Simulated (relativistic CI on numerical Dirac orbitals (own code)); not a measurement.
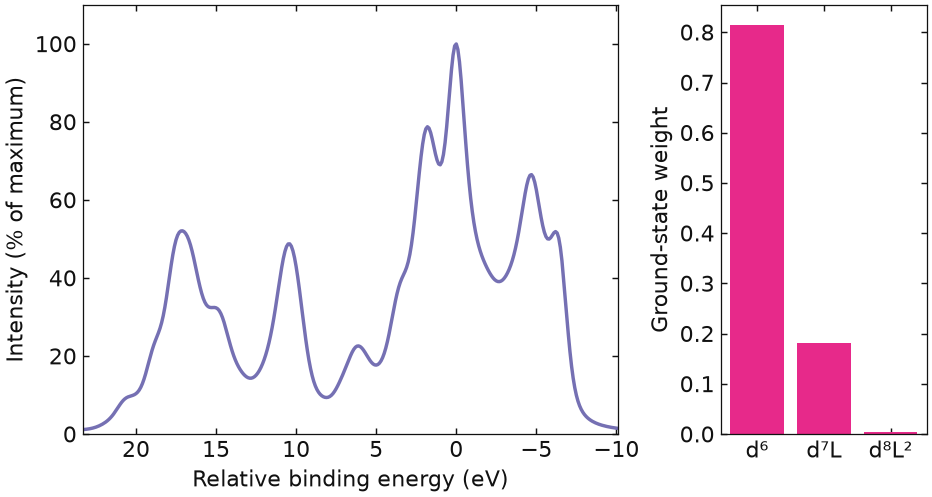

2p photoemission of nominal Co³⁺ (d⁶) with Δ = 2, U_dd = 7.1, U_pd = 8, 10Dq = 0.8 (ligand 1), V(eg) = 1.25, V(t2g) = −0.55 eV, final-state hopping scaled by 0.9. Charge-transfer multiplet model of a cubic metal–ligand cluster, up to 2 ligand holes (L), atomic integrals computed for Dirac–Coulomb–Breit ions and scaled by 0.7, 300 K, Voigt broadening (Lorentzian 0.6 eV, Gaussian 0.8 eV). Energies are counted from the highest peak in the lower part of the range.

Question: What does the figure show?

Answer: The main maxima lie at −6.2 eV (52), −4.7 eV (67), 0.0 eV (100), 1.8 eV (79), 6.1 eV (23), 10.4 eV (49) and 17.1 eV (52), heights in % of the largest. The features below about 8 eV belong to the 2p₃/₂ hole, those above mostly to the 2p₁/₂ hole. The ground state is 81 % d⁶ and 18 % d⁷L, with 6.19 d electrons and S = 2.00.
